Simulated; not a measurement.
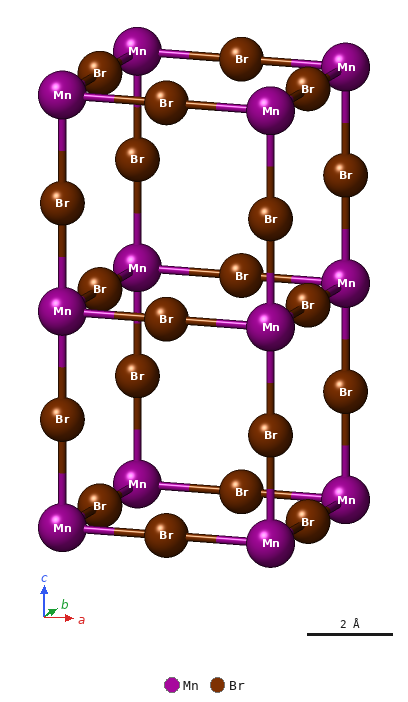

Figure 1. The structure as given in the input (ball-and-stick view of the cell of the calculation, seen slightly off an axis). An atom can appear more than once, as a periodic image. Near neighbours in the periodic cell (some may lie outside the picture): Mn has 6 Br at 2.63 Å; Br has 2 Mn at 2.63 Å.

## Single-point calculation of MnBr₃

- system: MnBr₃ (8 atoms in the cell)
- method: DFT PBE+U, scalar-relativistic, plane waves, PAW, Ueff = 3.9 eV on Mn d, spin-polarised

The structure was built on a prototype by a generator; it need not be a known phase. It belongs to a series of runs on one base structure; here: coarse mesh, to find the state of the open shells. Figures and captions count atoms from 1; the log counts them from 0 in places.

Input:
```yaml
crystal:
  lattice:
    - [5.2587987604, 0.0, 0.0]
    - [0.0, 5.2587987604, 0.0]
    - [0.0, 0.0, 10.5175975208]
  atoms:
    - { symbol: Mn, position: [0.0, 0.0, 0.0], spin: 4.0 }
    - { symbol: Br, position: [0.5, 0.0, 0.0] }
    - { symbol: Br, position: [0.0, 0.0, 0.25] }
    - { symbol: Br, position: [0.0, 0.5, 0.0] }
    - { symbol: Mn, position: [0.0, 0.0, 0.5], spin: -4.0 }
    - { symbol: Br, position: [0.5, 0.0, 0.5] }
    - { symbol: Br, position: [0.0, 0.0, 0.75] }
    - { symbol: Br, position: [0.0, 0.5, 0.5] }
basis:
  ecutwfc: 420
  ecutrho_ratio: 4
kpoints:
  mp_grid: { grid: [3, 3, 2] }
hamiltonian:
  xc: pbe
  hubbard: { sites: [{ species: Mn, l: d, u_eff: 3.9 }] }
scf:
  occupations: { method: gaussian, width: 0.05 }
output:
  forces: true
  stress: true
  eigenvalues: true
  populations: true
  hubbard: { sites: [{ species: Mn, l: d }] }
  write_density: true
  write_potential: true
  elf: true
  volumetric_format: npy
magnetization:
  spin_polarized: true
```

Command:
```bash
dft run input.yaml --threads 2 --pin off --max-ram 2662MiB --backend cpu --events-out ev --progress --plain --runs-dir out
```

What the program printed:
```
Mn: projections on atomic orbitals take those of the free atom [Ne] 3s2 3p6 3d5 4s2, of charge +0.00 (hamiltonian.pseudopotentials.projection_atoms); the dataset's partial waves leave at most 9.0e-7 of an orbital's norm unspanned inside its sphere
Br: projections on atomic orbitals take those of the free atom [Ar 3d10] 4s2 4p5, of charge +0.00 (hamiltonian.pseudopotentials.projection_atoms); the dataset's partial waves leave at most 2.8e-6 of an orbital's norm unspanned inside its sphere
Engine: dft, aarch64-unknown-linux-gnu
Pseudopotentials: kind: paw
Pseudopotential: Mn, paw, valence charge 15, recommended cutoff 420 eV (normal), Mn.paw
Pseudopotential: Br, paw, valence charge 7, recommended cutoff 420 eV (normal), Br.paw
Functional definition: PBE
  parameter kappa = 0.804
  parameter beta = 0.06672455060314922
  exchange = pbe_x(kappa = kappa, mu = beta*pi^2/3)
  correlation = pbe_c(beta = beta)
Crystal: 8 atoms, lattice volume = 290.864 Å³
Basis set: ecut = 420 eV, 5723 PW (Γ), exchange–correlation on 72×72×144 points (8 copies of the dense FFT grid, shifted against one another)
Bands: 48, of which v1, the nominal top of the filled ones, is band 36 counted from 1 (35 counted from 0)
Symmetry: 16 space group operations
Space group: P4/mmm (ITA 123), of the structure as read, at distance tolerance 6.6e-5 Å
Magnetic group: BNS 123.348 (UNI 1008), of the structure as read, at distance tolerance 6.6e-5 Å
k-points: 6 of 18
Non-local potential: Mn, projectors of the file, l = 0: 3, l = 1: 2, l = 2: 3, l = 3: 1
Non-local potential: Br, projectors of the file, l = 0: 2, l = 1: 2, l = 2: 2
PAW form: soft (Blöchl's): semilocal exchange-correlation on the pseudo side does not see the compensation charge
PAW one-centre angular grid: Mn, 590 points (default); XC on 64 Gauss nodes
PAW one-centre angular grid: Br, 110 points (default); XC on 64 Gauss nodes
Initial density: superposition of atomic densities (chi_scale 0.1, normalization cell, long waves kept (reshape's long-wave potential 0.02 eV rms))
Starting moments: Σ|m| = 8 μB on 2 of 8 sites
Starting magnetic order: antiferromagnet; a translation exchanges its spin sublattices: spin-degenerate at every k-point
Initial wavefunctions: pseudopotential atomic-orbital guess
Functional: x = pbe(κ = 0.804, μ = 0.2195149727645171), c = pbe(β = 0.06672455060314922)
SCF iter   1: F=—  HF=-24499.326899 eV  |F-HF|=—  |Δ(HF+E_count)|=         —  Δρ=3.78e-2 (↑3.78e-2 ↓3.78e-2)  dr2=1.77e1  dr2_m=5.01e-1  M=0.000 μB ∫|m|=8.777 μB  β_m=1.00  ethr=3.10e-3  ⟨swp⟩=12.7  Hψ=1546  notcnv=0  defer=3
preconditioner: auto → none  [metal: Δε(μ)=0.039 eV  Ē_g=8.760 eV  σ=0.050 eV  W_gap=0.40  n_scr=54 (ndim 8)  ℏωp=16.3 eV  f_vac=0.213  D(μ)=20.79/eV (n_scr^D=232)  sad-step TF]
SCF iter   2: F=—  HF=-24497.480207 eV  |F-HF|=—  |Δ(HF+E_count)|=    1.85e0  Δρ=1.47e-2 (↑1.47e-2 ↓1.47e-2)  dr2=3.89e-1  dr2_m=4.70e-1  M=0.000 μB ∫|m|=9.608 μB  β_m=1.00  ethr=3.10e-3  ⟨swp⟩=3.8  Hψ=652  notcnv=0  defer=21
SCF iter   3: F=—  HF=-24497.558811 eV  |F-HF|=—  |Δ(HF+E_count)|=   7.86e-2  Δρ=4.78e-3 (↑4.78e-3 ↓4.78e-3)  dr2=7.41e-2  dr2_m=1.06e-2  M=0.000 μB ∫|m|=9.844 μB  β_m=1.00  ethr=5.40e-4  ⟨swp⟩=3.0  Hψ=503  notcnv=0  defer=26
SCF iter   4: F=—  HF=-24497.841634 eV  |F-HF|=—  |Δ(HF+E_count)|=   2.83e-1  Δρ=1.68e-3 (↑1.68e-3 ↓1.68e-3)  dr2=1.02e-2  dr2_m=3.35e-3  M=0.000 μB ∫|m|=9.923 μB  β_m=0.30  ethr=1.03e-4  ⟨swp⟩=2.3  Hψ=525  notcnv=0  defer=26
Mixer restart at iter 4: flushing history
spin-set hold released at iteration 4 (site moments contracting): the magnetisation degrees of freedom join the quasi-Newton model from the next iteration; the mixer history was flushed
SCF iter   5: F=—  HF=-24497.987734 eV  |F-HF|=—  |Δ(HF+E_count)|=   1.46e-1  Δρ=1.33e-3 (↑1.33e-3 ↓1.33e-3)  dr2=4.00e-3  dr2_m=2.62e-3  M=0.000 μB ∫|m|=9.948 μB  β_m=0.65  ethr=1.41e-5  ⟨swp⟩=2.0  Hψ=518  notcnv=0  defer=26
SCF iter   6: F=—  HF=-24498.153949 eV  |F-HF|=—  |Δ(HF+E_count)|=   1.66e-1  Δρ=2.45e-3 (↑2.45e-3 ↓2.45e-3)  dr2=7.70e-2  dr2_m=4.62e-3  M=0.000 μB ∫|m|=9.983 μB  β_m=0.47  ethr=5.56e-6  ⟨swp⟩=3.0  Hψ=546  notcnv=0  defer=26
SCF iter   7: F=—  HF=-24498.137167 eV  |F-HF|=—  |Δ(HF+E_count)|=   1.68e-2  Δρ=4.34e-4 (↑4.34e-4 ↓4.34e-4)  dr2=4.94e-4  dr2_m=4.11e-4  M=0.000 μB ∫|m|=10.004 μB  β_m=0.58  ethr=5.56e-6  ⟨swp⟩=3.2  Hψ=620  notcnv=0  defer=24
SCF iter   8: F=—  HF=-24498.137688 eV  |F-HF|=—  |Δ(HF+E_count)|=   5.21e-4  Δρ=4.80e-4 (↑4.80e-4 ↓4.80e-4)  dr2=1.69e-3  dr2_m=3.39e-4  M=0.000 μB ∫|m|=10.015 μB  β_m=0.47  ethr=6.86e-7  ⟨swp⟩=2.8  Hψ=541  notcnv=0  defer=24
SCF iter   9: F=—  HF=-24498.137407 eV  |F-HF|=—  |Δ(HF+E_count)|=   2.80e-4  Δρ=6.39e-5 (↑6.39e-5 ↓6.39e-5)  dr2=1.92e-5  dr2_m=8.28e-6  M=0.000 μB ∫|m|=10.011 μB  β_m=0.50  ethr=6.86e-7  ⟨swp⟩=2.0  Hψ=506  notcnv=0  defer=24
SCF iter  10: F=—  HF=-24498.137413 eV  |F-HF|=—  |Δ(HF+E_count)|=   6.06e-6  Δρ=3.18e-5 (↑3.18e-5 ↓3.18e-5)  dr2=2.23e-6  dr2_m=2.21e-6  M=0.000 μB ∫|m|=10.013 μB  β_m=0.74  ethr=2.66e-8  ⟨swp⟩=2.7  Hψ=432  notcnv=0  defer=24
SCF iter  11: F=—  HF=-24498.137416 eV  |F-HF|=—  |Δ(HF+E_count)|=   2.10e-6  Δρ=6.68e-6 (↑6.68e-6 ↓6.68e-6)  dr2=1.46e-7  dr2_m=8.91e-8  M=0.000 μB ∫|m|=10.013 μB  β_m=0.73  ethr=3.10e-9  ⟨swp⟩=2.2  Hψ=432  notcnv=0  defer=24
SCF iter  12: F=-24498.137416 eV  HF=-24498.137416 eV  |F-HF|=1.22e-9  |Δ(HF+E_count)|=   5.69e-8  Δρ=2.11e-6 (↑2.11e-6 ↓2.11e-6)  dr2=1.25e-8  dr2_m=1.02e-8  M=0.000 μB ∫|m|=10.013 μB  ethr=1.39e-10  ⟨swp⟩=20.2  Hψ=2364  notcnv=0
SCF 1 converged in 12 iterations: F = -24498.137416 eV  dr2 = 1.25e-8
  greatest PAW one-centre occupation: 1.003 electrons in one spin orbital (limit 2), on the Mn atom at site 4 (counted from 0), in its partial waves of l = 1
```

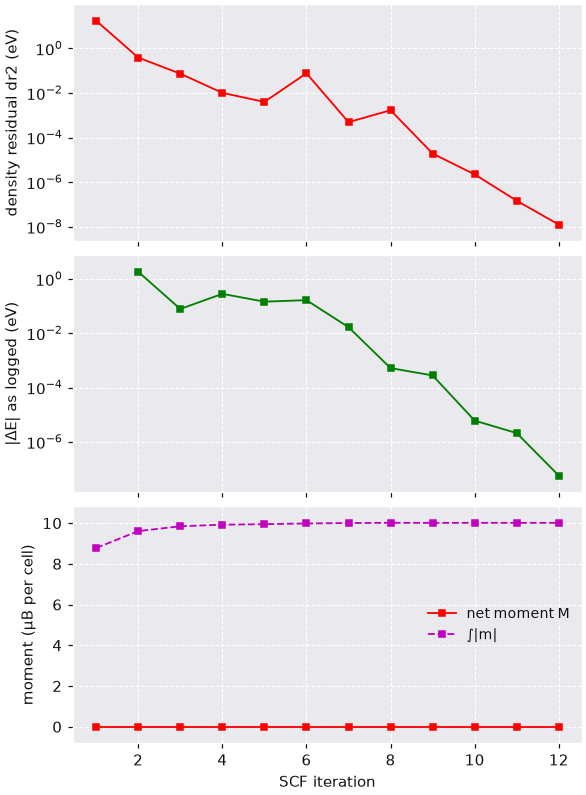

Figure 2. Convergence of the self-consistent field: density residual dr2, size of the energy change and magnetic moment against the SCF iteration. The residual falls unevenly and jumps up by a factor of two or more 2 times on the way down. The net moment stays at 0.0 μB per cell.

```
WARN: The input density's exchange-correlation potential varies sharply where the density is thin. Do not read a vacuum level from v_tot or v_xc, or from such a field of the output density. On a cell that repeats whose density bears no net charge and no dipole along the vacuum's axis use v_es (v_loc + v_h of the components); under efield.dipole_correction with no amplitude use v_es + v_field, which holds any external_charges[].barrier, or the levels of the report's work_function block, which leave it out; under a non-zero efield.amplitude the vacuum is tilted and has no level; on a cell that repeats and bears such a dipole with no correction it is tilted too, and efield.dipole_correction with no amplitude gives each side of its ramp a level where efield: is served; in a cell that repeats whose density bears a net charge (total_charge, or a fill off its count) it is curved and has none; of a slab under crystal.periodic whose density bears no net charge use v_es, which has a level on each side, short of where the two are joined; of another it falls or rises all the way out and has none; of a slab beside external_charges read slab_vacuum_level instead, which it has where they leave it neutral. The grid or the basis barely resolves most such structure, and the values can differ between equally converged runs; as a rule a tighter scf.convergence.dr2_threshold does not remove it. Where the density itself ripples (under the LDA too) a higher basis.ecutwfc lessens it. The files hold the spikes' plane waves up to the density's cutoff. Files: v_tot and the like, and their columns of v_z.tsv (output.write_potential); v_xc and the like, and their columns of v_comp_z.tsv (output.write_potential_components); where files of the output density stand in their place, no point of their own thin density is over the threshold below, and this is of outcome.potential() and, of a run that writes arrays (npy), the arrays of these names. Measured: with its Gaussian average of σ = 0.25 Å subtracted twice, the exchange-correlation potential is over 0.1 eV at 590 of the grid points where the equally averaged density (valence and model cores) is under 1e-3 e/Å³, and 1.43 eV at the most among them, at an averaged density of 5.0e-4 e/Å³. See output.write_potential in the manual, Limitations
SCF converged after 12 iterations
Magnetization: 0.0000 μB (36.0000 up, 36.0000 down)
Absolute magnetization: 10.0015 μB (∫|ρ↑−ρ↓|, with the PAW one-centre terms)
Spin contamination: 5.1625 ħ² per cell (⟨S²⟩ above its minimum at these occupations)
Per-site moments (μB) at R_I (Å): [(4.397269307970497, 1.0846272443325), (-0.07824184664431988, 1.0846272443325), (6.428138124242319e-18, 1.0846272443325), (-0.07824184664431987, 1.0846272443325), (-4.397269307970494, 1.0846272443324998), (0.07824184664431988, 1.0846272443325), (7.556583754345693e-16, 1.0846272443324998), (0.07824184664431987, 1.0846272443325)]
Free energy (F): -24498.137416 eV
Harris-Foulkes:  -24498.137416 eV  (|F-HF|=1.22e-9)
Internal energy: -24498.118197 eV  (E = F + TS)
E sigma→0 (E₀):  -24498.127806 eV
Entropy (-TS):   -0.019219 eV (-2.402 meV/atom)
Fermi energy:    0.860823 eV
--- Per-component energies (eV) ---
  E_band       = -1086.459277
  E_kinetic    = 1387.819212
  E_local      = -8986.421423  (includes V_loc(G=0)·N_el)
  E_nonlocal   = 925.768233
  E_hartree    = 3592.707773
  E_xc         = -1801.689835
  E_vxc        = -895.398256  (∫ρ·V_xc dr)
  E_hubbard    = 1.491911  (on-site DFT+U / exact-exchange correction)
  E_vhub       = -17.449210  (the Hubbard potential's part of the band-sum identity)
  E_paw        = -16093.255332  (= ΣΔE_a)
  E_vpaw       = -686.194556  (= ΣTr[D̂ρ^β])
  E_aug_tail   = -0.000020  (compensation charges beyond the density's cutoff)
  E_ewald      = -3524.538717
  E_smearing   = -0.019219  (= −TS)
  E_closure    = 0.000000  (closes the sum)
  Σ components = -24498.137416   (vs F -24498.137416, Δ=0.00e0)
--- Forces (eV/Å), atoms counted from 1 ---
  atom   1  Mn    -0.00000000    -0.00000000     0.00000000
  atom   2  Br     0.00000000     0.00000000     0.00000000
  atom   3  Br     0.00000000     0.00000000    -0.00000000
  atom   4  Br     0.00000000    -0.00000000     0.00000000
  atom   5  Mn    -0.00000000     0.00000000     0.00000000
  atom   6  Br     0.00000000    -0.00000000     0.00000000
  atom   7  Br     0.00000000     0.00000000     0.00000000
  atom   8  Br     0.00000000    -0.00000000     0.00000000
  max |Σ_I F_I| component: 1.26e-29 eV/Å
--- Stress (GPa, compression-positive) ---
        0.086384       0.000000       0.000000
        0.000000       0.086384       0.000000
        0.000000       0.000000       0.701715
  P = ⅓ Tr σ = 0.2915 GPa (2.915 kbar)
--- Band table (eV; the first three rows and the last of 12) ---
  k-point 0 ↑: bands = ["-80.6087", "-75.7279", "-49.3623", "-49.3623", "-49.2905", "-44.5849", "-44.5849", "-44.4770", "-13.0879", "-12.8868", "-12.4920", "-12.4091", "-12.3833", "-12.3478", "-3.9076", "-3.6173", "-3.6150", "-3.6150", "-3.0134", "-2.2555", "-2.2555", "-2.1972", "-2.0185", "-2.0185", "-1.3347", "-0.6078", "-0.0401", "-0.0401", "0.0486", "0.2137", "0.2346", "0.2346", "0.3564", "0.3564", "0.4587", "0.4740", "0.4740", "3.5790", "4.1466", "4.2130", "4.2943", "4.5113", "4.5113", "6.6775", "7.1891", "8.4408", "8.6280", "9.4540"]
  k-point 1 ↑: bands = ["-80.6087", "-75.7279", "-49.3623", "-49.3623", "-49.2905", "-44.5849", "-44.5849", "-44.4770", "-13.0173", "-12.9840", "-12.4321", "-12.4089", "-12.3835", "-12.3812", "-3.8781", "-3.6173", "-3.6164", "-3.6164", "-3.0135", "-2.2423", "-2.1579", "-2.1579", "-2.1275", "-2.1275", "-1.4438", "-0.1503", "-0.0139", "0.0486", "0.0486", "0.1057", "0.1533", "0.2037", "0.2037", "0.3488", "0.3488", "0.4318", "0.4318", "4.1467", "4.2130", "4.2747", "4.4024", "4.5220", "4.5220", "5.7018", "7.2762", "7.2899", "9.4000", "9.4164"]
  k-point 2 ↑: bands = ["-80.6087", "-75.7279", "-49.3623", "-49.3623", "-49.2905", "-44.5849", "-44.5849", "-44.4770", "-12.9344", "-12.7427", "-12.5141", "-12.4857", "-12.4741", "-12.3539", "-4.1400", "-3.8933", "-3.7221", "-3.6999", "-3.6132", "-2.4894", "-2.0795", "-2.0137", "-1.8801", "-1.8237", "-0.9699", "-0.4590", "-0.2787", "-0.2704", "-0.1581", "-0.0251", "0.0451", "0.1316", "0.2386", "0.3740", "0.4007", "0.4232", "0.8563", "4.1909", "4.5182", "4.6159", "4.6190", "4.7794", "5.9589", "7.6598", "7.7327", "8.5125", "9.0069", "9.2475"]
  k-point 5 ↓: bands = ["-80.6087", "-75.7279", "-49.3623", "-49.3623", "-49.2905", "-44.5849", "-44.5849", "-44.4770", "-12.7477", "-12.7009", "-12.5464", "-12.4903", "-12.4549", "-12.4328", "-4.1348", "-4.1166", "-3.8051", "-3.7248", "-3.7153", "-3.5454", "-3.3677", "-1.4888", "-1.4301", "-1.0939", "-0.9245", "-0.8905", "-0.5484", "-0.4660", "-0.4086", "0.0046", "0.2913", "0.5672", "0.5812", "0.7132", "0.7767", "0.8396", "1.0818", "4.7180", "4.7734", "4.7771", "4.8504", "5.2168", "6.2248", "7.0315", "8.3491", "8.3552", "8.6413", "9.1062"]
Occupation matrices written to [file]
--- Löwdin populations: 8 sites ---
  site symbol       q [e]    m [muB]
     0     Mn     13.8306     4.6206
     1     Br      7.3351    -0.0861
     2     Br      7.3546     0.0000
     3     Br      7.3351    -0.0861
     4     Mn     13.8306    -4.6206
     5     Br      7.3351     0.0861
     6     Br      7.3546     0.0000
     7     Br      7.3351     0.0861
  spilling = 0.004019 (of n_electrons = 72.000000)
--- Occupation matrices: 2 shells (run DFT+U table (all-electron-ortho-atomic); ε = 1.66e-3) ---
  Mn0 d_3D: site group Oh (m-3m); on the run's cell D4h (4/mmm)
  Mn0 d_3D up     Tr n = 4.9122  λ = 0.940 0.976 0.999 0.999 0.999  [x2-y2 1.00 (Eg 1.00) Eg(1.00)/B1g(1.00) | z2 1.00 (Eg 1.00) Eg(1.00)/A1g(1.00) | 3× xz 0.33 (T2g 1.00) T2g(1.00)/Eg(0.67)]
  Mn0 d_3D dn     Tr n = 0.3271  λ = 0.035 0.036 0.036 0.102 0.118  [3× xz 0.33 (T2g 1.00) T2g(1.00)/Eg(0.67) | x2-y2 1.00 (Eg 1.00) Eg(1.00)/B1g(1.00) | z2 1.00 (Eg 1.00) Eg(1.00)/A1g(1.00)]
  Mn4 d_3D: site group Oh (m-3m); on the run's cell D4h (4/mmm)
  Mn4 d_3D up     Tr n = 0.3271  λ = 0.035 0.036 0.036 0.102 0.118  [3× xz 0.33 (T2g 1.00) T2g(1.00)/Eg(0.67) | x2-y2 1.00 (Eg 1.00) Eg(1.00)/B1g(1.00) | z2 1.00 (Eg 1.00) Eg(1.00)/A1g(1.00)]
  Mn4 d_3D dn     Tr n = 4.9122  λ = 0.940 0.976 0.999 0.999 0.999  [x2-y2 1.00 (Eg 1.00) Eg(1.00)/B1g(1.00) | z2 1.00 (Eg 1.00) Eg(1.00)/A1g(1.00) | 3× xz 0.33 (T2g 1.00) T2g(1.00)/Eg(0.67)]
  Tr n, λ and their labels are of the run-group-symmetrised matrices; stabiliser: 32 of 64 elements of G0×{1,Θ} (closed), max defect 2.8e-15 at τ = 3.5e-4
```

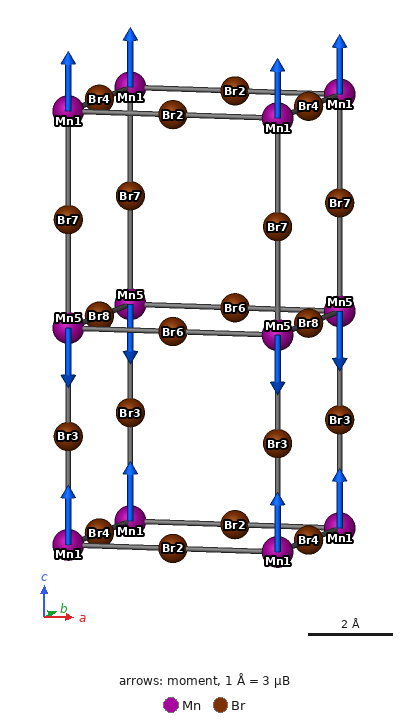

Figure 3. Magnetic moments of the sites as blue arrows (ball-and-stick view of the cell of the calculation, seen slightly off an axis; atoms are numbered from 1 in the order of the input); small moments hardly show. The run is collinear, so the axis drawn is arbitrary. Site moments: Mn1 (4.40 μB); Mn5 (−4.40 μB); Br2 (−0.08 μB); Br6 (0.08 μB); Br4 (−0.08 μB); Br8 (0.08 μB). They are counted near the atoms and needn't add up to the moment of the cell.

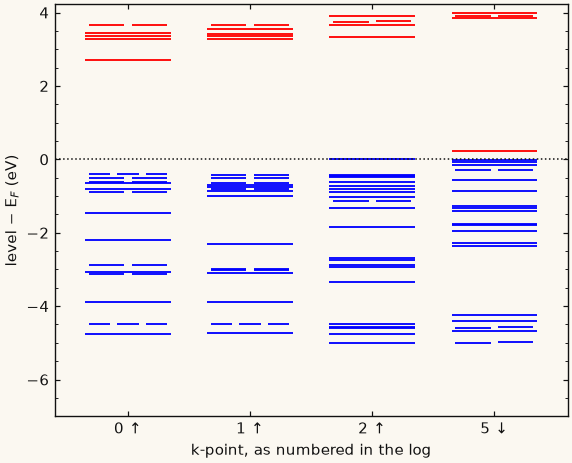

Figure 4. Kohn–Sham levels near the Fermi level (dotted) at the few k-points that the log prints; levels within 0.02 eV of each other stand side by side. The system is metallic on the full mesh.

Key numbers:

- outcome: converged
- space group (tolerance 0.01 Å): Pm-3m (221)
- electrons treated: 72
- free energy: −24498.1374 eV
- Fermi energy: 0.861 eV
- gap on the k-point mesh: none (metallic)
- net moment of the cell: 0.00 μB
- integrated absolute moment: 10.00 μB
- pressure: 0.29 GPa
- largest force (length of the vector): under 0.001 eV/Å
- hardware: 2 threads of Arm Neoverse V2, 24 GiB of memory available, shared host
- wall time: 6.8 s (CPU time 13 s)
- peak memory: 0.62 GiB

Notes:

The program warns: the exchange-correlation potential is rough where the density is thin.
